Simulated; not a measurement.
**CH4FMoNO2 (SMILES C[N]=[Mo](=[O])([OH])[F]): density, localisation and related maps**

```csv
atom,x (Å),y (Å),z (Å)
C,-1.2189,-0.8327,-0.9479
N,-0.4731,0.0737,-0.1490
Mo,0.7399,0.3883,1.0259
O,1.4210,-1.0890,1.4285
O,2.0352,1.5060,0.2528
F,-0.0779,1.1846,2.4977
H,-0.8676,-1.8624,-0.8157
H,-2.2786,-0.7804,-0.6794
H,-1.1275,-0.5605,-2.0042
H,1.9306,1.9211,-0.6059
```

Geometry: PBE0-D4/def2-TZVP; core potentials replace the inner electrons of Mo.

Computed with an electronic-structure code, RKS PBE0-D4/def2-TZVPP.

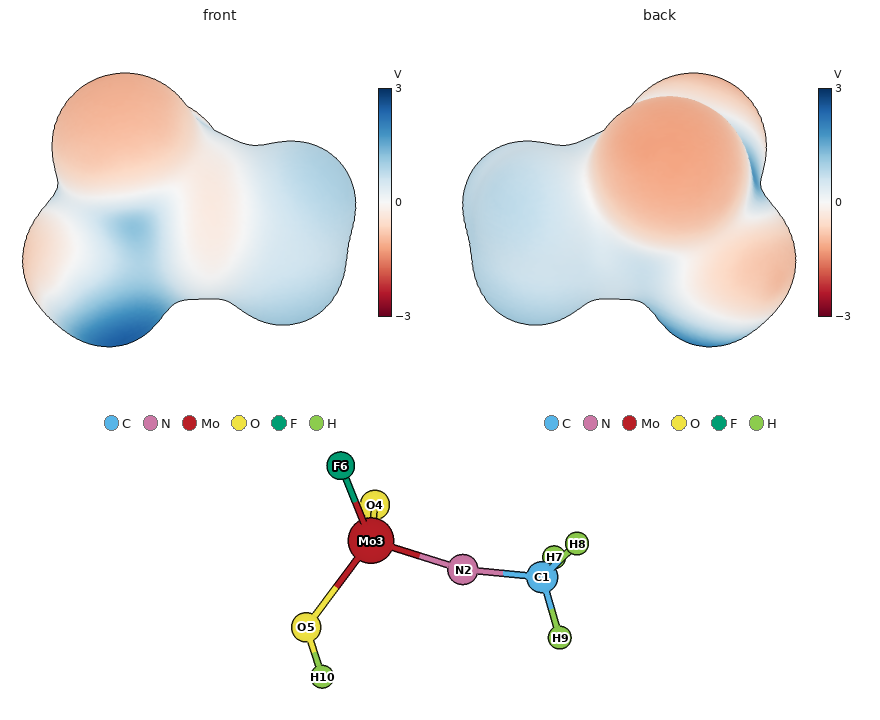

Figure 1. The molecular electrostatic potential painted on the density surface at 0.001 e/bohr³, seen from the front and from behind; red is negative and blue positive. The bare structure is drawn below in the same view.

Where is the surface potential most negative and most positive?

Answer. The most negative region (about −1.2 V) lies over O4, the most positive (about +2.3 V) over H10. O4 is a likely acceptor of a hydrogen bond.

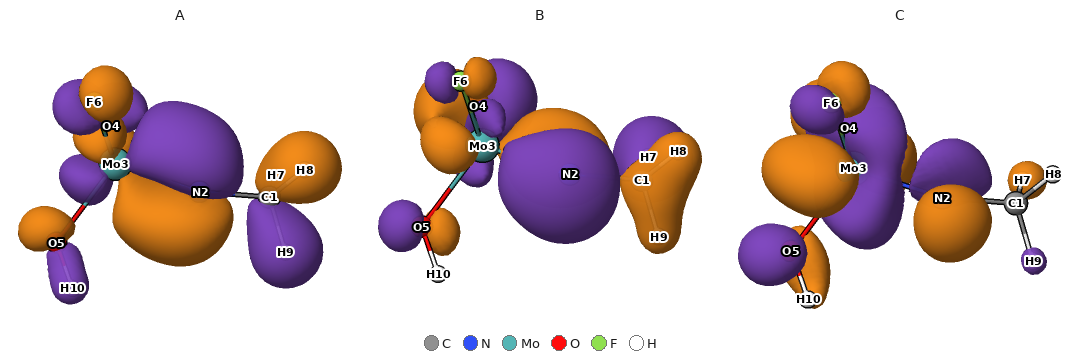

Figure 2. Three frontier orbitals at ±0.1 Å⁻³ᐟ² (orange and purple are the two phases), in no order.

Which picture is the HOMO−1, the HOMO and the LUMO?

Answer. A is the HOMO−1 (−8.57 eV). It lies mainly on N2 (about 40 %), Mo3 (about 25 %), C1 (about 10 %) and F6 (about 5 %). B is the HOMO (−7.98 eV). Its weight (Hirshfeld) is mainly on N2 (about 45 %), O4 (about 20 %), Mo3 (about 15 %) and C1 (about 10 %). C is the LUMO (−1.80 eV). Its weight (Hirshfeld) is mainly on Mo3 (about 60 %), N2 (about 10 %), O4 (about 10 %), O5 (about 10 %) and F6 (about 5 %).

What is the HOMO–LUMO gap?

Answer. 6.18 eV between the orbital energies.

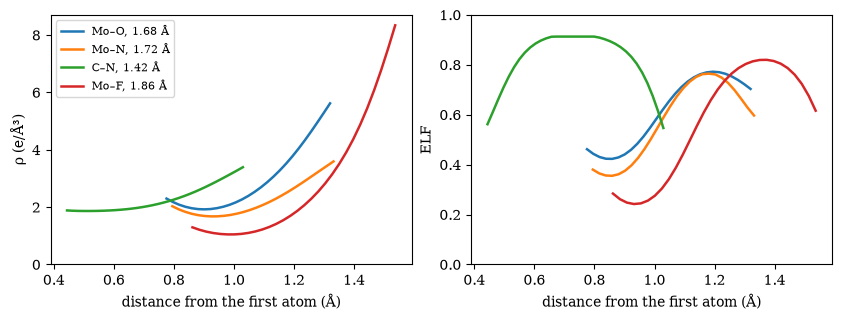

Figure 3. Electron density and ELF along straight lines between neighbouring atoms. The curves leave out the atomic cores.

What can be read from the curves?

Answer. Mo–O (1.68 Å): ρ is about 2 e/Å³ halfway; the ELF peaks at about 0.75 in the valence shell of O, 0.5 Å from its nucleus, and drops to about 0.40 between the two atoms.
Mo–N (1.72 Å): ρ is about 1.8 e/Å³ halfway; the ELF peaks at about 0.75 in the valence shell of N, 0.5 Å from its nucleus, and drops to about 0.35 between the two atoms.
C–N (1.42 Å): ρ at the midpoint is about 2 e/Å³; the ELF peaks at about 0.90 between the atoms: a shared electron pair.
Mo–F (1.86 Å): the density is about 1.1 e/Å³ at the midpoint; the ELF peaks at about 0.80 in the valence shell of F, 0.5 Å from its nucleus, and drops to about 0.25 between the two atoms.

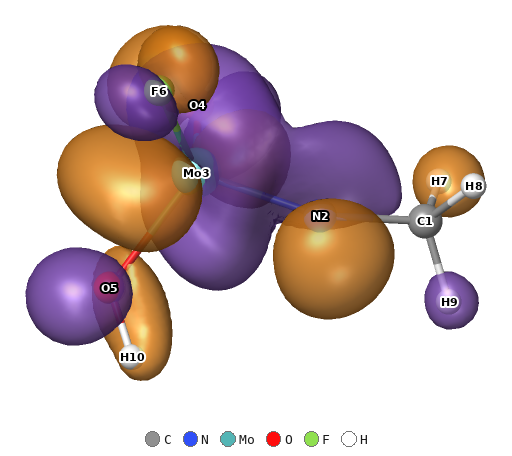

Figure 4. One frontier orbital at ±0.08 Å⁻³ᐟ² (orange and purple are the two phases), seen across its widest extent.

Which orbital is it: HOMO or LUMO?

Answer. The LUMO, at −1.80 eV. By Hirshfeld shares it lies mainly on Mo3 (about 60 %), N2 (about 10 %), O4 (about 10 %), O5 (about 10 %) and F6 (about 5 %).

Cost: a run of the PBE0-D4/def2-TZVPP single point behind this (10 atoms in its input) took 2 s on 8 threads of Arm Neoverse V2. The command was `dft run in.yaml --threads 8 --pin off --events-out ev --progress --plain --max-ram 18278MiB`. The host was shared, so the time is rough. The program was a development build.
